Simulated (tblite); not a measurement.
## Molecular dynamics of C4H5NO2 (part 1 of 2)

C4H5NO2 (cyanomethyl acetate), SMILES CC(=O)OCC#N, computed with GFN2-xTB Langevin dynamics, gas phase (tblite 0.8.0).

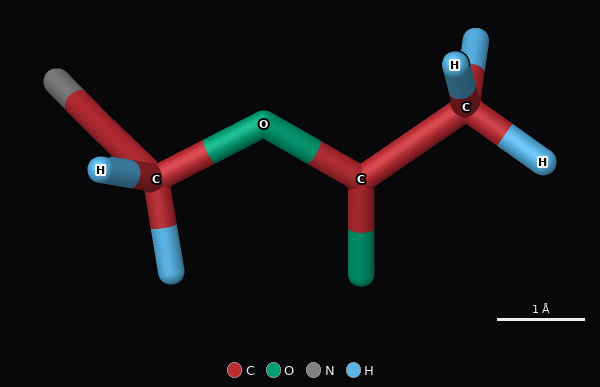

The structure as given in the input (stick view, seen at a tilt). Bond lengths as drawn: C–C 1.45 to 1.50 Å, C–H 1.09 to 1.10 Å, C–N 1.14 Å and C–O 1.20 to 1.43 Å.

Input file
```
{"job": {"dt": 1.5, "steps": 8000, "equilibration": 400, "friction": 0.005, "h_mass": 4.0, "temperature": 450, "xc": "GFN2-xTB", "basis": "xTB", "kind": "md"}, "charge": 0, "multiplicity": 1}
C     -2.070161     0.186016     0.395524
C     -0.659056    -0.210602     0.716357
O     -0.237980    -0.522420     1.795220
O      0.101767    -0.175126    -0.395199
C      1.486650    -0.478571    -0.247061
C      2.285050     0.730251    -0.286709
N      2.895492     1.694365    -0.319375
H     -2.367924    -0.231007    -0.562082
H     -2.117311     1.271441     0.326879
H     -2.732878    -0.149199     1.187373
H      1.649215    -0.984486     0.716046
H      1.771931    -1.133405    -1.077122
```

The first line tells a small driver script what to run in tblite; the rest is the geometry in Å.

Command:
```bash
OMP_NUM_THREADS=1 python <driver script> task.json out
```

Output
```
t/fs     T/K   E - E0/eV
     0.0    637.9    -0.0000
   525.0    421.3     0.5053
  1050.0    322.7     0.6448
  1575.0    517.2     0.5129
  2100.0    363.2     0.7288
  2625.0    260.4     0.5246
  3150.0    539.4     0.4131
  3675.0    413.7     0.6525
  4200.0    358.3     0.7592
  4725.0    520.1     0.7885
  5250.0    360.7     0.6018
  5775.0    537.4     0.5189
  6300.0    425.1     0.5267
  6825.0    538.6     0.4652
  7350.0    468.2     0.3723
  7875.0    464.8     0.5996
  8400.0    309.0     0.6435
  8925.0    373.9     0.5813
  9450.0    585.3     0.4421
  9975.0    564.6     0.8572
 10500.0    429.3     0.6478
 11025.0    510.6     0.4201
 11550.0    488.7     0.5156
 12075.0    382.3     0.2968
 12600.0    537.5     0.3725
```

Trajectory as extended XYZ (Å, eV, eV/Å), 25 frames, from step=0 to step=8400
```
12
Properties=species:S:1:pos:R:3:forces:R:3 step=0 time_fs=0.0 energy=-602.14537 temperature=637.9
C    -2.0702    0.1860    0.3955    0.0000   0.0000   0.0000
C    -0.6591   -0.2106    0.7164   -0.0020   0.0000  -0.0010
O    -0.2380   -0.5224    1.7952    0.0000   0.0000   0.0030
O     0.1018   -0.1751   -0.3952    0.0010  -0.0020   0.0010
C     1.4866   -0.4786   -0.2471    0.0020   0.0000   0.0000
C     2.2851    0.7303   -0.2867   -0.0030   0.0020   0.0010
N     2.8955    1.6944   -0.3194    0.0010   0.0020  -0.0010
H    -2.3679   -0.2310   -0.5621   -0.0010   0.0040   0.0000
H    -2.1173    1.2714    0.3269    0.0000   0.0000   0.0000
H    -2.7329   -0.1492    1.1874    0.0000  -0.0020  -0.0010
H     1.6492   -0.9845    0.7160    0.0000   0.0000   0.0010
H     1.7719   -1.1334   -1.0771    0.0010  -0.0040  -0.0020
12
Properties=species:S:1:pos:R:3:forces:R:3 step=350 time_fs=525.0 energy=-601.64011 temperature=421.3
C    -2.0438    1.1545    0.3839   -0.3620   0.6460   1.0210
C    -0.9720    0.1114    0.5094   -1.4370  -0.4080   1.8380
O    -0.8090   -0.4585    1.5858    0.8420   0.4770  -2.3560
O    -0.3849   -0.0136   -0.6705    1.6830  -0.2580   0.4700
C     1.0070   -0.4842   -0.7081   -1.8380  -0.7640   1.7230
C     1.8579    0.5258   -1.1784    0.4290   0.4610  -0.0320
N     2.5429    1.3446   -1.5684    0.4840   0.6050  -0.2810
H    -1.9661    1.7344   -0.5131   -0.0220   0.0520  -0.5000
H    -1.8478    1.8083    1.2426   -0.0350   0.1710  -0.1330
H    -3.0674    0.8237    0.5579    0.1880  -0.3790  -0.2580
H     1.2819   -0.9145    0.2810   -0.0240   0.6630  -0.0460
H     1.0092   -1.3254   -1.3324    0.0930  -1.2670  -1.4460
12
Properties=species:S:1:pos:R:3:forces:R:3 step=700 time_fs=1050.0 energy=-601.50060 temperature=322.7
C    -2.3329    0.3052   -1.3367   -1.4130   1.2940  -0.4570
C    -1.0195    0.2108   -0.6904   -0.1930  -1.2680   2.8600
O    -0.9829   -0.0751    0.5163    0.8130   0.5810  -2.3370
O     0.0164    0.5835   -1.4288    0.0630  -0.3110   1.0240
C     1.2747    0.6867   -0.7372    0.4560   0.3380  -2.4960
C     2.0758    1.3586   -1.7837    1.3140   1.3980   0.8420
N     2.7510    2.1169   -2.3333   -0.9770  -1.3190   0.1900
H    -3.0923    0.0405   -0.5903    0.1920  -0.2460  -0.3500
H    -2.6035   -0.0709   -2.3299    0.6890  -0.3130   0.4160
H    -2.3965    1.3999   -1.4344   -0.3560   0.0580  -0.1970
H     1.3081    1.3123    0.1356   -0.5350   0.4240   0.4870
H     1.7125   -0.2657   -0.4837   -0.0530  -0.6360   0.0200
12
Properties=species:S:1:pos:R:3:forces:R:3 step=1050 time_fs=1575.0 energy=-601.63251 temperature=517.2
C    -2.1402    0.7735   -0.1121   -1.0870   1.4490  -2.6390
C    -0.7439    0.4320   -0.1372    1.0640  -1.2500   0.7230
O    -0.2297   -0.4315    0.5240    0.5410  -0.1030  -0.1360
O    -0.1374    1.2543   -0.9546    2.3890   0.2510  -1.3630
C     1.3326    1.1353   -1.1405   -0.8430  -0.5960   2.0510
C     1.8118    1.3689   -2.4505    1.1710   0.3730  -1.8920
N     2.3864    1.6161   -3.4225   -1.0220  -0.4130   1.1830
H    -2.7215    0.1906   -0.8115   -0.0360  -0.4990  -0.3430
H    -2.1920    1.7981   -0.5263   -0.4380  -0.2130   0.7320
H    -2.5299    0.5864    0.8116   -1.1100   0.0420   2.4200
H     1.7307    1.9519   -0.5097    0.1330  -0.1770  -0.0530
H     1.7233    0.1390   -0.6989   -0.7610   1.1350  -0.6830
12
Properties=species:S:1:pos:R:3:forces:R:3 step=1400 time_fs=2100.0 energy=-601.41654 temperature=363.2
C    -2.1102    2.1607   -1.1319   -0.1640   1.1290  -2.1860
C    -0.6729    1.8046   -1.4983   -2.8500  -0.5590  -1.9400
O     0.0886    1.4646   -0.6631    1.5420  -0.0940   0.2070
O    -0.5266    1.6259   -2.9019    0.5200  -0.0600   1.8480
C     0.8005    1.0955   -3.2266   -1.5330  -0.2620   2.4380
C     1.6051    2.2244   -3.4541    0.9110   0.7620  -0.4070
N     2.1666    3.2198   -3.4684    0.0820   0.0080  -0.2150
H    -2.3583    1.6848   -0.2292   -0.3210  -0.9370   0.8650
H    -2.8523    1.9834   -1.9632    0.9450  -0.1660   0.8500
H    -2.2133    3.2200   -0.9092    0.3160   0.2730  -0.1120
H     1.0603    0.6866   -2.2240    0.7860   0.0110  -0.0150
H     0.7856    0.2113   -3.8150   -0.2340  -0.1030  -1.3320
12
Properties=species:S:1:pos:R:3:forces:R:3 step=1750 time_fs=2625.0 energy=-601.62078 temperature=260.4
C    -2.2662    2.3695   -2.8697    0.1620  -1.1770  -1.0030
C    -1.0589    1.6708   -2.3745   -0.2300  -0.1850   1.0700
O    -0.9941    1.1914   -1.2739    0.1970  -0.4100   0.3090
O    -0.0423    1.7378   -3.2039    1.5160   0.2580  -0.4550
C     1.2336    1.2127   -2.7605    0.4920  -0.6860  -0.8160
C     2.4497    2.0115   -3.1584   -0.4220  -0.6950   0.9010
N     3.5038    2.4027   -3.4021   -1.2890  -0.1580   0.1290
H    -1.9851    3.0352   -3.6169    0.5980   1.6290  -1.0660
H    -2.7056    2.8067   -2.0400   -1.0060   0.9310   1.3370
H    -2.9744    1.7460   -3.3866   -0.3140  -0.7700   0.1990
H     1.1475    0.8960   -1.6558    0.3500   0.7590  -1.3620
H     1.3761    0.2845   -3.4017   -0.0550   0.5050   0.7560
12
Properties=species:S:1:pos:R:3:forces:R:3 step=2100 time_fs=3150.0 energy=-601.73230 temperature=539.4
C    -1.8812    3.7732   -3.4640   -1.0130  -0.3670  -2.8050
C    -1.4930    2.3453   -3.3385    0.0870   1.0420  -0.4540
O    -1.9476    1.4035   -3.9321    0.1420   0.2850   0.5840
O    -0.3882    2.3599   -2.5895   -0.2590  -1.3970  -0.0230
C     0.1552    1.0604   -2.5500   -0.5090  -1.0830   0.7330
C     1.4331    1.1244   -1.9532    0.6480  -0.1570   0.3400
N     2.4040    1.1604   -1.3609    0.6660   0.0690   0.1780
H    -2.8900    3.7962   -3.8878    0.1940   0.2670  -0.2390
H    -1.1446    4.2440   -4.1441   -0.4890  -0.2790   0.0040
H    -1.8716    4.3596   -2.6261    0.1520   0.9040   2.3710
H    -0.4454    0.3478   -1.9040    0.1370   0.6900  -0.3390
H     0.1388    0.6013   -3.5375    0.2450   0.0260  -0.3510
12
Properties=species:S:1:pos:R:3:forces:R:3 step=2450 time_fs=3675.0 energy=-601.49283 temperature=413.7
C    -0.7565    4.3170   -3.5794   -2.2380   0.4280  -0.7010
C    -1.1906    2.8860   -3.9159    1.4160   0.1570   2.6320
O    -1.9179    2.3760   -4.7043    0.1000   0.5700  -0.2440
O    -0.5572    2.1577   -2.8966   -0.8430  -0.0200  -0.6940
C    -0.9447    0.7697   -2.7776    0.6850   1.4370   0.2590
C     0.1787   -0.0546   -2.5300    0.6810  -0.7070   0.3580
N     0.9437   -0.7853   -2.1044    0.5830  -0.2490  -0.1650
H     0.1651    4.5819   -3.9657    2.0290  -0.0920  -1.2360
H    -0.5948    4.5269   -2.5181   -0.7720  -0.4950  -0.0980
H    -1.4452    5.0511   -4.0699    0.1590  -0.6260   0.6860
H    -1.4636    0.6334   -1.8159   -0.8490   0.2370  -0.5600
H    -1.3854    0.5558   -3.7315   -0.9510  -0.6410  -0.2360
12
Properties=species:S:1:pos:R:3:forces:R:3 step=2800 time_fs=4200.0 energy=-601.38614 temperature=358.3
C    -1.4682    4.2130   -3.8216   -1.4540   2.3810   0.4360
C    -1.9611    2.8560   -4.0722    1.5560  -2.2850  -0.2470
O    -2.4091    2.3331   -5.0532   -1.0010   1.0190  -0.5980
O    -1.5208    1.9945   -3.1069   -0.3950   2.0100   1.4640
C    -1.8496    0.6214   -3.2013   -0.1310   0.9200  -0.9730
C    -0.9383    0.1875   -4.2406   -0.8270  -1.3680  -0.2810
N    -0.3253   -0.2198   -5.1114    0.4420   0.1600  -0.0820
H    -1.9379    4.6450   -2.8575    0.1460  -0.5390  -1.5730
H    -1.7435    4.8529   -4.7432    0.6420  -0.7890   1.6320
H    -0.4229    4.2604   -3.5307    0.1290  -0.3080  -0.6480
H    -1.4950    0.3248   -2.2224   -0.5900  -0.8970   0.1880
H    -2.9505    0.5233   -3.5310    1.4820  -0.3040   0.6830
12
Properties=species:S:1:pos:R:3:forces:R:3 step=3150 time_fs=4725.0 energy=-601.35685 temperature=520.1
C    -2.0980    4.2583   -3.2662   -0.1430  -4.0970   3.8280
C    -2.5329    3.2225   -4.2950    0.1050  -0.5980   3.4390
O    -2.6304    3.4270   -5.4338   -0.1150   0.6610  -3.4510
O    -2.8735    2.0163   -3.7433    0.2890   0.3040   0.3620
C    -3.1248    0.9064   -4.6064    0.0730  -0.9870   2.2180
C    -1.9119    0.1550   -4.8381   -2.4220   1.7210   0.0190
N    -1.1200   -0.6265   -4.7117    2.8240  -2.0700  -0.1400
H    -2.0257    5.1575   -3.7155    0.1070   2.7380  -1.0810
H    -1.1349    3.9703   -2.7175   -0.8010   0.2330  -1.3310
H    -2.7719    4.2040   -2.3186    0.4570   0.4140  -1.8630
H    -3.6801    0.1221   -3.9540    0.2200   1.2840  -0.7860
H    -3.6879    1.1692   -5.4533   -0.5930   0.3980  -1.2160
12
Properties=species:S:1:pos:R:3:forces:R:3 step=3500 time_fs=5250.0 energy=-601.54355 temperature=360.7
C    -0.7471    3.9108   -4.3213   -1.8440  -0.1320  -1.5040
C    -2.1581    3.2804   -4.6075    0.5480   2.4200  -0.0900
O    -3.1681    3.8639   -4.9043    0.1440   0.4790   0.3250
O    -2.0291    2.0043   -4.7121    0.1030  -2.5340  -0.5510
C    -3.1019    1.2672   -5.3343   -0.9600   0.2540  -0.1450
C    -3.2443    0.0001   -4.6603    0.8440  -0.9320   0.0650
N    -3.0659   -1.0626   -4.2608   -0.5850   0.7170  -0.0010
H    -0.4318    3.9279   -5.3870    0.6800  -0.4580   0.6260
H    -0.2027    3.2070   -3.6753   -0.0190   0.9650  -0.3830
H    -0.8259    4.9981   -4.1420    0.0730  -0.8810   0.9080
H    -4.0493    1.8762   -5.3365    0.6730  -0.3190   0.2420
H    -2.9083    1.0011   -6.4026    0.3430   0.4200   0.5080
12
Properties=species:S:1:pos:R:3:forces:R:3 step=3850 time_fs=5775.0 energy=-601.62643 temperature=537.4
C    -0.3453    3.1111   -3.2947    0.8500  -2.3110   0.6170
C    -1.6749    2.6001   -3.7297   -3.2280  -1.2320   0.3700
O    -2.7648    2.3699   -3.1576    3.5850   1.0480  -1.1440
O    -1.5428    2.3716   -5.0426    0.3410  -0.1240  -0.8670
C    -2.6566    2.0134   -5.8440   -0.5350  -0.5420   0.3030
C    -3.1299    0.6294   -5.5965    1.2500   3.7890  -0.7100
N    -3.3364   -0.4704   -5.6280   -0.8190  -3.0300   0.3060
H    -0.4467    4.1079   -3.0640   -0.0770   2.3650   0.2480
H     0.4556    2.9334   -4.0754   -1.1380   0.1660   0.9320
H    -0.0815    2.6322   -2.3303    0.0790   0.0130  -0.5500
H    -3.4415    2.7440   -5.6468   -0.4340  -0.0680   0.0330
H    -2.3668    2.0826   -6.9100    0.1250  -0.0770   0.4620
12
Properties=species:S:1:pos:R:3:forces:R:3 step=4200 time_fs=6300.0 energy=-601.61870 temperature=425.1
C    -1.0692    2.0363   -2.8882    1.5480   0.3820   0.3940
C    -2.1937    1.7457   -3.7769   -1.9120   2.5540  -1.2800
O    -3.3104    2.2333   -3.6475    0.9110  -1.1030   0.4010
O    -1.8391    1.2111   -4.9772    0.8540  -0.2030   1.1960
C    -2.8797    0.8970   -5.8512   -0.8110  -0.5710   0.8590
C    -2.9101   -0.5249   -6.0951    0.0450   0.0990  -0.5040
N    -2.8111   -1.5708   -6.5378   -0.1360  -0.5770   0.2470
H    -0.2701    1.3434   -3.1377    0.0220  -0.2920   0.6040
H    -1.3433    2.1627   -1.8494   -0.3250  -1.0280   0.2740
H    -0.5895    3.0251   -2.9824   -0.4720   0.0000  -1.0030
H    -3.8212    1.2919   -5.4387   -0.1020  -0.1500  -0.0080
H    -2.7178    1.3094   -6.8098    0.3790   0.8880  -1.1800
12
Properties=species:S:1:pos:R:3:forces:R:3 step=4550 time_fs=6825.0 energy=-601.68021 temperature=538.6
C    -0.9782    0.8079   -3.9884   -0.1650  -0.5120   0.6510
C    -2.2426    0.9441   -4.7845   -1.7810   1.3550   0.1790
O    -3.4255    0.7887   -4.4480    3.3610   0.0700  -0.9270
O    -1.8559    1.4361   -6.0085   -2.5750  -1.2370  -0.1830
C    -2.9578    1.3247   -7.0338    1.9850   0.3600   0.2570
C    -2.8818   -0.0015   -7.6309    0.0190  -0.2080   0.2500
N    -2.6913   -1.0360   -8.0856   -0.2250   0.4870   0.2020
H    -0.5363   -0.0901   -4.4380    0.0460  -0.1190   0.6070
H    -1.2153    0.7131   -2.9087    0.3010  -0.2020  -0.7440
H    -0.2146    1.5835   -4.1369   -0.7040   0.0440  -0.1180
H    -3.9310    1.6005   -6.5886    0.5120  -0.1630  -0.2960
H    -2.5253    1.9984   -7.7970   -0.7750   0.1250   0.1220
```

The tblite run behind this (12 atoms in its input) needed 59 s on one thread of Arm Neoverse N1, with a peak memory of 0.52 GiB. The host was shared with other jobs.
